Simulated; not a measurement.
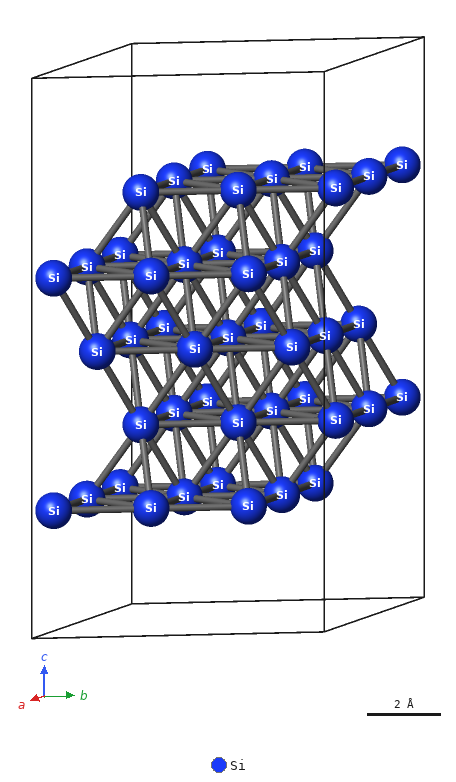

*The structure (ball-and-stick view of the 3 × 3 repeat of the cell, with the vacuum cut short, seen slightly off an axis). An atom can appear more than once, as a periodic image.*

Near neighbours in the periodic cell (some may lie outside the picture): Si has 9 Si at 2.66 to 2.74 Å; Si has 12 Si at 2.66 to 2.74 Å.

## Single-point calculation, with input and output: Si

- system: Si (slab, 5 atoms in the cell)
- method: DFT, PBE, all-electron PAW with datasets made for the crystal, scalar-relativistic, no spin polarisation

It belongs to a series of runs on one base structure; here: crystal datasets.

The input:
```yaml
crystal:
  lattice:
    - [2.7375048443, 0.0, 0.0]
    - [-1.3687524222, 2.3707487382, 0.0]
    - [0.0, 0.0, 24.9407]
  atoms:
    - { symbol: Si, position: [0.8333333333, 0.1666666667, 0.3272826406] }
    - { symbol: Si, position: [0.1666666667, 0.8333333333, 0.4130049301] }
    - { symbol: Si, position: [0.5, 0.5, 0.5000001015] }
    - { symbol: Si, position: [0.8333333333, 0.1666666667, 0.5869949715] }
    - { symbol: Si, position: [0.1666666667, 0.8333333333, 0.6727173563] }
kpoints:
  mp_grid: { grid: [14, 14, 1] }
scf:
  occupations: { method: fermi_dirac, width: 0.05 }
hamiltonian:
  xc: pbe
  pseudopotentials: { kind: all_electron, datasets: crystal }
output:
  forces: true
  stress: true
  eigenvalues: true
efield:
  axis: 3
  amplitude: 0
  dipole_correction: true
```

Machine: 2 threads of Intel Xeon (Sapphire Rapids), 64 GiB of memory available, shared host.

Command:
```bash
dft run input.yaml --threads 2 --pin off --max-ram 4096MiB --backend cpu --events-out ev --progress --plain --runs-dir out
```

The program's output:
```
hamiltonian.pseudopotentials.datasets: crystal makes datasets for this crystal and solves the spheres of its atoms anew in each pass: cutoff 180.0 eV, the density's 720.0 eV; recipe 6980c1c3fa8f.33, for an error of 0.50 meV an atom under PBE, 2.5 meV for the cell; an energy difference from a run of another recipe may be off by several times the error for the cell, under r2SCAN by more, where some 0.1 meV an atom stays at smaller errors; Si in spheres of 1.328 Å, 4 of its electrons in bands
band count auto-derived: 19 (N_el = 20.0; filled up to band 10; 15 by the electrons, moments and atoms)
Engine: dft, x86_64-unknown-linux-gnu
Pseudopotentials: kind: all_electron
Pseudopotential: Si, paw, valence charge 4, recommended cutoff 180 eV (normal), crystal/all_electron/pbe/scalar/gaussian/Si, Koelling and Harmon's equation, gaussian nucleus
Functional definition: PBE
  parameter kappa = 0.804
  parameter beta = 0.06672455060314922
  exchange = pbe_x(kappa = kappa, mu = beta*pi^2/3)
  correlation = pbe_c(beta = beta)
Crystal: 5 atoms, lattice volume = 161.864 Å³
Basis set: ecut = 180 eV, 817 PW (Γ), exchange–correlation on 24×24×240 points (8 copies of the dense FFT grid, shifted against one another)
Bands: 19, of which v1, the nominal top of the filled ones, is band 10 counted from 1 (9 counted from 0)
Symmetry: 6 space group operations
k-points: 24 of 196 (time reversal used)
Non-local potential: Si, projectors of the file, l = 0: 1, l = 1: 1
PAW form: soft (Blöchl's): semilocal exchange-correlation on the pseudo side does not see the compensation charge
PAW one-centre angular grid: Si, 110 points (default); XC on its mesh's 1989 points in the sphere
Initial density: superposition of atomic densities (neutral atoms: chi_scale 0, normalization atom)
Initial wavefunctions: pseudopotential atomic-orbital guess
Functional: x = pbe(κ = 0.804, μ = 0.2195149727645171), c = pbe(β = 0.06672455060314922)
iter 1 solved again at ethr=1.03e-2 eV; its pass at ethr=1.00e-1 eV (dr2=2.06e0 eV) is discarded
SCF iter   1: F=—  HF=-39458.471412 eV  |F-HF|=—  |Δ(HF+E_count)|=         —  Δρ=1.54e-2  dr2=3.31e0  ethr=1.03e-2  p=0.000 e·Å  D=6.06e-13 V/Å  ΔV_dip=-0.00 eV  dr2_dipole=6.63e-12  V_vac-E_F(+/−)=6.46/6.46 eV  ⟨swp⟩=4.5  Hψ=3022  notcnv=0
efield: sawtooth ramp at fractional position 0.9500 (placed from the atoms, in the widest stretch of the axis that holds none; the zero of the levels goes with the place), width 0.1000; the density the first Hamiltonian is built on has a dipole p = 0.000 e·Å; the dipole correction subtracts the counter field D = 6.06e-13 V/Å, which shifts the + side's vacuum level by -0.00 eV against the − side's; the planar-averaged density in the ramp window peaks in size at 1.5e-8 e/Å³
preconditioner: auto → LDOS  [metal: Δε(μ)=0.035 eV  Ē_g=9.349 eV  σ=0.050 eV  W_gap=0.17  n_scr=14 (ndim 8)  ℏωp=13.1 eV  f_vac=0.465  D(μ)=1.65/eV (n_scr^D=10)  β→1.0]
SCF iter   2: F=—  HF=-39458.399190 eV  |F-HF|=—  |Δ(HF+E_count)|=   7.22e-2  Δρ=1.09e-2  dr2=1.69e0  ethr=1.03e-2  p=-0.000 e·Å  D=-1.82e-5 V/Å  ΔV_dip=0.00 eV  dr2_dipole=5.50e-8  V_vac-E_F(+/−)=3.45/3.45 eV  ⟨swp⟩=4.8  Hψ=1291  notcnv=0  defer=14
iter 3 solved again at ethr=1.56e-4 eV; its pass at ethr=8.46e-3 eV (dr2=3.12e-2 eV) is discarded
SCF iter   3: F=—  HF=-39458.254141 eV  |F-HF|=—  |Δ(HF+E_count)|=   1.45e-1  Δρ=2.55e-3  dr2=3.19e-2  ethr=1.56e-4  p=-0.000 e·Å  D=-2.98e-6 V/Å  ΔV_dip=0.00 eV  dr2_dipole=1.16e-9  V_vac-E_F(+/−)=4.40/4.40 eV  ⟨swp⟩=3.6  Hψ=2232  notcnv=0  defer=10
SCF iter   4: F=—  HF=-39458.251989 eV  |F-HF|=—  |Δ(HF+E_count)|=   2.15e-3  Δρ=1.56e-3  dr2=1.55e-2  ethr=1.56e-4  p=-0.000 e·Å  D=-6.75e-8 V/Å  ΔV_dip=0.00 eV  dr2_dipole=8.66e-10  V_vac-E_F(+/−)=4.15/4.15 eV  ⟨swp⟩=3.6  Hψ=1111  notcnv=0  defer=1
SCF iter   5: F=—  HF=-39458.248739 eV  |F-HF|=—  |Δ(HF+E_count)|=   3.25e-3  Δρ=4.84e-4  dr2=1.38e-3  ethr=7.74e-5  p=0.000 e·Å  D=7.98e-8 V/Å  ΔV_dip=-0.00 eV  dr2_dipole=3.60e-11  V_vac-E_F(+/−)=4.20/4.20 eV  ⟨swp⟩=2.6  Hψ=788  notcnv=0  defer=3
SCF iter   6: F=—  HF=-39458.248561 eV  |F-HF|=—  |Δ(HF+E_count)|=   1.78e-4  Δρ=4.77e-5  dr2=4.97e-6  ethr=6.90e-6  p=0.000 e·Å  D=1.06e-7 V/Å  ΔV_dip=-0.00 eV  dr2_dipole=1.66e-12  V_vac-E_F(+/−)=4.22/4.22 eV  ⟨swp⟩=3.2  Hψ=1082  notcnv=0  defer=5
SCF iter   7: F=—  HF=-39458.248579 eV  |F-HF|=—  |Δ(HF+E_count)|=   1.78e-5  Δρ=1.44e-5  dr2=3.77e-7  ethr=2.49e-8  p=-0.000 e·Å  D=-5.41e-8 V/Å  ΔV_dip=0.00 eV  dr2_dipole=2.98e-14  V_vac-E_F(+/−)=4.22/4.22 eV  ⟨swp⟩=3.7  Hψ=941  notcnv=0
iter 8 did not close the SCF: its close was put off until two iterations running show no level that it waits for move by more than its bar (scf_convergence_deferred on its scf_iter line)
SCF iter   8: F=-39458.248579 eV  HF=-39458.248579 eV  |F-HF|=3.45e-8  |Δ(HF+E_count)|=   3.99e-7  Δρ=3.07e-6  dr2=2.00e-8  ethr=1.88e-9  p=0.000 e·Å  D=2.05e-7 V/Å  ΔV_dip=-0.00 eV  dr2_dipole=3.37e-13  V_vac-E_F(+/−)=4.22/4.22 eV  ⟨swp⟩=3.0  Hψ=780  notcnv=0  defer=1
SCF iter   9: F=-39458.248579 eV  HF=-39458.248579 eV  |F-HF|=1.59e-9  |Δ(HF+E_count)|=   4.49e-8  Δρ=3.32e-7  dr2=4.04e-10  ethr=9.99e-11  p=0.000 e·Å  D=3.04e-8 V/Å  ΔV_dip=-0.00 eV  dr2_dipole=8.69e-13  V_vac-E_F(+/−)=4.22/4.22 eV  ⟨swp⟩=3.0  Hψ=889  notcnv=0
SCF 1 converged in 9 iterations: F = -39458.248571 eV  dr2 = 4.04e-10
  Residual-converged pass: ⟨swp⟩=2.8  Hψ=746  notcnv=0  max |occ|·‖R‖ = 6.6e-6 eV (tolerance 6.7e-6 eV)  dr2=5.19e-10  dr2_onsite=1.07e-10  max |Δocc| = 7.9e-10
  greatest PAW one-centre occupation: 0.634 electrons in one spin orbital (limit 2), on the Si atom at site 4 (counted from 0), in its partial waves of l = 0
```

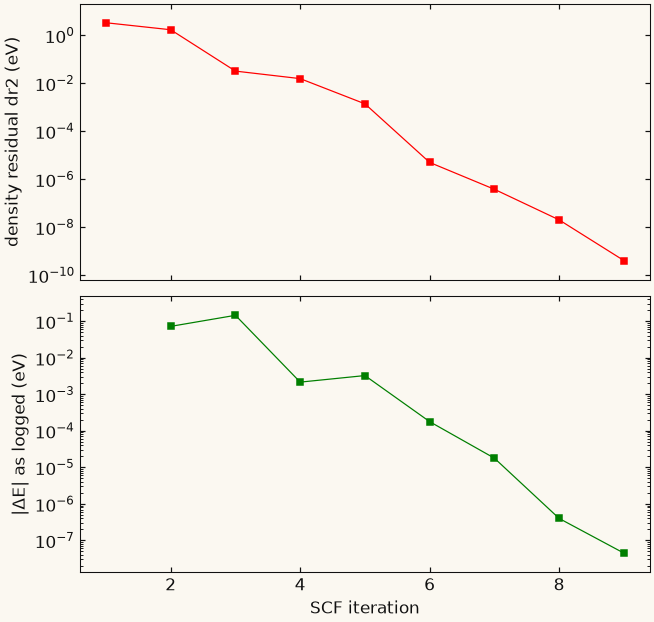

*Convergence of the self-consistent field: density residual dr2 and size of the energy change against the SCF iteration.*

The residual falls at every step.

```
SCF converged after 9 iterations
Free energy (F): -39458.248571 eV
Harris-Foulkes:  -39458.248571 eV  (|F-HF|=1.59e-9)
Internal energy: -39458.235869 eV  (E = F + TS)
E sigma→0 (E₀):  -39458.242220 eV
Entropy (-TS):   -0.012702 eV (-2.540 meV/atom)
Past the cutoff: the bands carry plane waves up to 1.75 times it, of which those up to 1.5 times it add -0.000060 eV an atom, each by itself; the spheres take 0.000045 eV an atom off the energy for waves past 1.75 times it
By the cutoff:   a pressure is off by up to 0.004 GPa (1.2 times the spheres' own share and the shells' term, over an atom's volume, and 0.004 GPa: a bound that held against runs at twice the plane waves)
Past the cutoffs: a stress includes 0.0001 GPa for waves and charges beyond them, in addition to the slope of what the spheres take
In the spheres:  the bands' charges fall short by 2.8e-7 e at most (sound up to 1e-3)
Fermi energy:    3.229976 eV
Dipole field:    D = -0.000001 V/Å  (p = -0.000001 e·Å, saw-weighted, corrected)
Work function:   Φ+ = 4.2176 eV   Φ− = 4.2175 eV
Levels:          The Fermi level and band energies are counted from a zero that moves with the ramp; work functions are not
--- Per-component energies (eV) ---
  E_band       = -47.132002
  E_kinetic    = 218.110637
  E_local      = -7407.850953  (includes V_loc(G=0)·N_el)
  E_nonlocal   = 16.283585
  E_hartree    = 3678.881904
  E_xc         = -192.230901
  E_vxc        = -247.590148  (∫ρ·V_xc dr)
  E_paw        = -39422.978393  (= ΣΔE_a)
  E_vpaw       = -477.446016  (= ΣTr[D̂ρ^β])
  E_efield     = 0.000000  (sawtooth field / dipole correction)
  E_vefield    = 0.000000  (∫n·V_field dr)
  E_ewald      = 3157.951742
  E_smearing   = -0.012702  (= −TS)
  E_closure    = 493.596510  (closes the sum)
  Σ components = -39458.248571   (vs F -39458.248571, Δ=0.00e0)
  The terms above E_closure are by the made datasets' own strengths, without shells solved beside the bands.
--- Forces (eV/Å), atoms counted from 1 ---
  atom   1  Si    -0.00000000    -0.00000000     0.00230372
  atom   2  Si     0.00000000     0.00000000    -0.00071298
  atom   3  Si    -0.00000000    -0.00000000    -0.00001425
  atom   4  Si    -0.00000000    -0.00000000     0.00073921
  atom   5  Si     0.00000000     0.00000000    -0.00231832
  max |Σ_I F_I| component: 2.62e-6 eV/Å
--- Stress (GPa, compression-positive) ---
        0.377480       0.000000       0.000000
        0.000000       0.377480      -0.000000
        0.000000      -0.000000      -0.016562
  P = ⅓ Tr σ = 0.2461 GPa (2.461 kbar)
--- Band table (eV; the first three rows and the last of 24) ---
  k-point 0: bands = ["-11.2333", "-10.4985", "-9.1318", "-7.2941", "-5.1463", "-2.4509", "0.3418", "3.3311", "5.8902", "7.1483", "7.5023", "8.7503", "8.9732", "11.1721", "11.2251", "11.5472", "11.5472"]
  k-point 1: bands = ["-11.1016", "-10.3673", "-9.0013", "-7.1643", "-5.0164", "-2.3272", "0.4649", "3.4517", "6.0113", "7.2784", "7.6334", "8.8717", "9.0917", "9.5966", "10.1748", "10.3998", "10.9777"]
  k-point 2: bands = ["-10.7070", "-9.9741", "-8.6103", "-6.7756", "-4.6273", "-1.9572", "0.8322", "3.8057", "6.3153", "6.9324", "7.4527", "7.7190", "8.0477", "8.6744", "9.1937", "9.2591", "9.4833"]
  k-point 23: bands = ["-3.3947", "-3.3848", "-2.8584", "-2.4917", "-1.7314", "-1.4918", "-1.0278", "-0.8819", "0.3612", "0.4808", "0.7996", "2.1078", "2.6347", "2.6721", "4.2200", "5.0438", "5.3550"]
```

Results in brief:

- outcome: converged
- electrons in bands (core shells apart): 20
- free energy: −39458.2486 eV
- Fermi energy: 3.230 eV
- largest force (length of the vector): 0.002 eV/Å
- wall time: 5.7 s (CPU time 11 s)
- peak memory: 0.44 GiB
